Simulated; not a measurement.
## Run report: Am⁶⁸⁺, atomic calculation

System: the americium ion Am⁶⁸⁺ in the configuration [Ar] 3d8 4f1 (high spin).
Method: scalar-relativistic Kohn-Sham, PBE, spin-polarised, spherical densities, point nucleus (the in-house radial solver).

## The input
```
Z 95
configuration [Ar] 3d8 4f1
relativity scalar-relativistic
functional pbe,pbe
spin polarised
nucleus point
c 137.035999084
```

Energies in input and log are in hartree, lengths in bohr.

## Log
```
1s      1   1.0000       -4794.10411613
2s      1   1.0000       -1046.28168167
2p      1   3.0000        -889.34437705
3s      1   1.0000        -382.74890974
3p      1   3.0000        -338.71460211
3d      1   5.0000        -305.41950026
4f      1   1.0000        -152.97945314
1s      2   1.0000       -4794.09983368
2s      2   1.0000       -1045.88128917
2p      2   3.0000        -888.99429600
3s      2   1.0000        -382.11366780
3p      2   3.0000        -338.08893950
3d      2   3.0000        -304.70924152
4f      2   0.0000        -152.45133120
Etot -25818.067650516754
Ekin 31610.631580337522
Encl -60620.36980432487
Eh 3508.583341553333
Exc -316.912768082738
err 9.713224569647657e-09
it 14
```

## Orbitals

```tsv
orbital	occupation	energy (eV)	⟨r⟩ (bohr)	outer maximum (bohr)
1s up	1	−130454.2	0.01298	0.00764
1s down	1	−130454.1	0.01298	0.00764
2s up	1	−28470.8	0.05434	0.0458
2s down	1	−28459.9	0.05433	0.0458
2p up	3	−24200.3	0.05109	0.0395
2p down	3	−24190.8	0.05107	0.0395
3s up	1	−10415.1	0.1372	0.128
3s down	1	−10397.8	0.1372	0.128
3p up	3	−9216.9	0.1408	0.131
3p down	3	−9199.9	0.1408	0.131
3d up	5	−8310.9	0.1270	0.106
3d down	3	−8291.6	0.1271	0.106
4f up	1	−4162.8	0.2451	0.216
4f down	0	−4148.4	0.2453	0.216
```

## Slater integrals of the outer shells (hartree)

```csv
integral,value
"F0(4f,4f)",3.6864
"F2(4f,4f)",2.0305
"F4(4f,4f)",1.3469
"F6(4f,4f)",0.9931
"F0(4f,3d)",4.4529
"F2(4f,3d)",1.6874
"F4(4f,3d)",0.9556
"G1(4f,3d)",1.6409
"G3(4f,3d)",0.9857
"G5(4f,3d)",0.6880
"F0(4f,3p)",4.3857
"F2(4f,3p)",1.8751
"G2(4f,3p)",1.4953
"G4(4f,3p)",1.0058
```

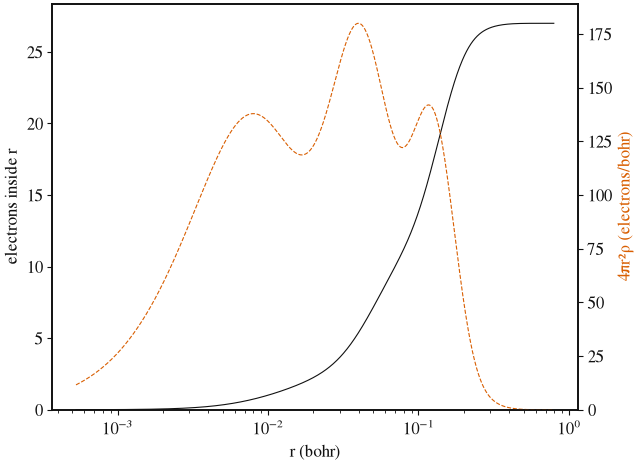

The number of electrons inside radius r (solid) and the radial density 4πr²ρ (dashed). The count levels off at 27 electrons. Half of them lie within 0.0977 bohr, 90 % within 0.194 bohr and 99 % within 0.308 bohr. The radial density has minima at 0.0168 and 0.0780 bohr, where the count stands at 1.9 and 11.0; these part the shells that the density resolves.

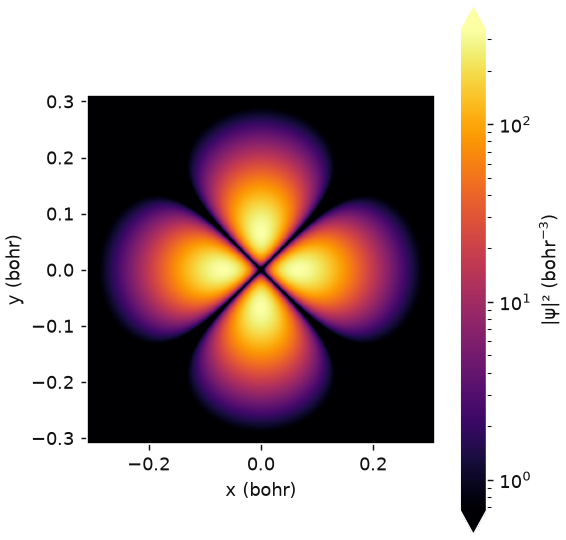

One occupied orbital of down spin is shown. In the xy plane through the nucleus, the colour gives |ψ|² on a logarithmic scale. The radial function comes from the spherical calculation and is multiplied by a real spherical harmonic; the overall sign is chosen so that the largest lobe of P(r) is positive; at the scalar-relativistic level it is the large component. It is 3d(x²−y²) of down spin. It has two nodal planes at 45° to x and y and no radial node. The maximum of P² lies at 0.106 bohr, ⟨r⟩ = 0.127 bohr, 90 % of the charge lies within 0.195 bohr, and the eigenvalue is −8292 eV, with 3 electrons in the shell for this spin.

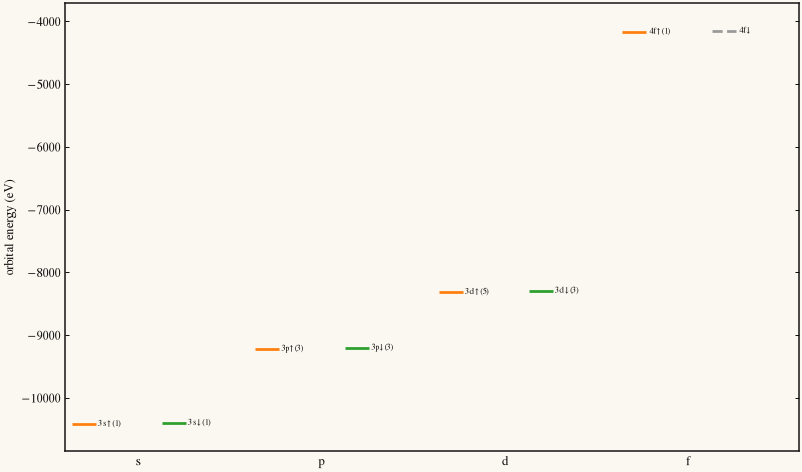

The outer levels are drawn by angular momentum (occupations in brackets, up spins at the left of each column and down spins at the right, empty levels dashed). The highest occupied level is 4f up at −4163 eV. The highest 3 occupied levels, from the top down, are 4f up (−4163 eV), 3d down (−8292 eV), 3d up (−8311 eV). The lowest empty level drawn is 4f down at −4148 eV. The largest exchange splitting (down less up) among the shells drawn in both spins is that of 3d, 19.3 eV.

## Results in brief

| quantity | value |
| --- | --- |
| outcome | converged |
| total energy | −25818.0677 hartree |
| kinetic energy | 31610.6316 hartree |
| electron–nucleus energy | −60620.3698 hartree |
| Hartree energy | 3508.5833 hartree |
| exchange–correlation energy | −316.912768 hartree |
| radius at density 0.001 e/bohr³ | 0.65 bohr |
| SCF iterations | 14 |
| hardware | 1 CPU thread, shared host |

## Notes

This is an excited configuration.

The run behind this took 0.23 s (wall time) on one thread (processor not recorded).
